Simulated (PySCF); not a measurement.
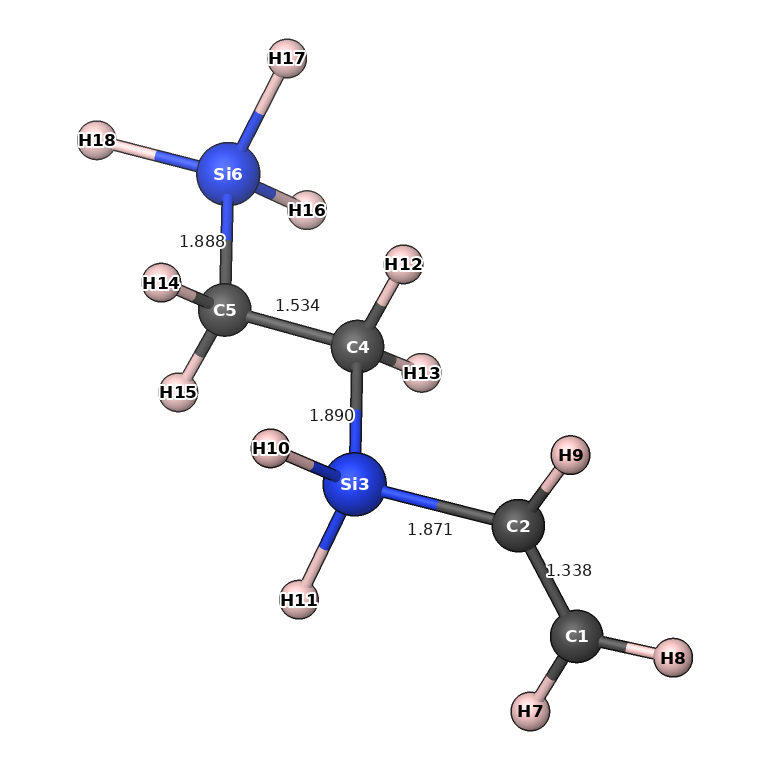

Bond lengths are marked in Å; every bond is drawn as one stick. The geometry was computed by an optimisation with PBE0-D3(BJ)/def2-SVP. No frequency run is at hand to confirm it as a minimum.

Question: Which of the marked bonds are single, double, triple or aromatic?

Answer: C1–C2 double; C2–Si3 single; Si3–C4 single; C4–C5 single; C5–Si6 single.

Question: Give the structure as SMILES.

Answer: C=C[SiH2]CC[SiH3]

Time and hardware: the PBE0-D3(BJ)/def2-SVP geometry optimisation behind this (18 atoms in its input) took 43 s (wall time) on one thread (processor not recorded).
